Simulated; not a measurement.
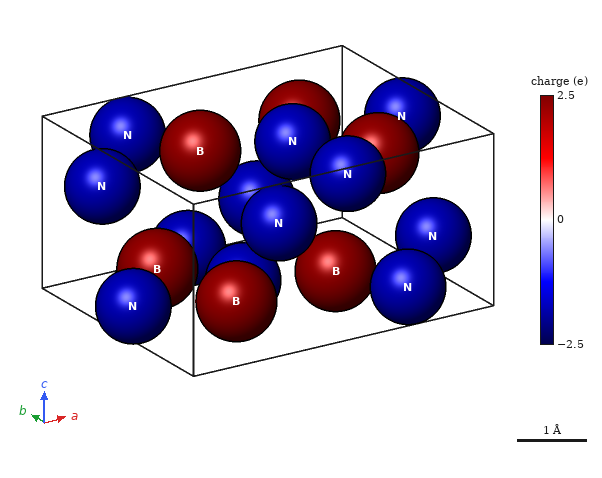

Spheres-only drawing of the structure, looking slightly off an axis. The lines enclose the simulation cell; boundary atoms appear with their images. The atoms of this B3N4 cell are coloured by their Bader charge.

All computed values are from the program, DFT, PAW plane waves, r2SCAN. Settings: a 500 eV plane-wave basis, a 5×5×12 k-point mesh, Fermi-Dirac smearing of 0.1 eV, no spin polarisation.

What charges do the elements carry?

Most positive: B; most negative: N. Charges: about B +2.3 e; N -1.7 e.

The model is a generated cell, made by putting these elements into a known structure type (the compound may or may not exist in this form); its atoms and cell weren't optimised. It was the input of a calculation with the program.

At this level of theory the cell isn't at rest (force components up to 1.2 eV/Å), so its distances can differ from those at equilibrium, the more so the softer the solid.

The run behind this (14 atoms in its input) took 2.2 min of wall time on one thread (processor not recorded). The program was a development build.
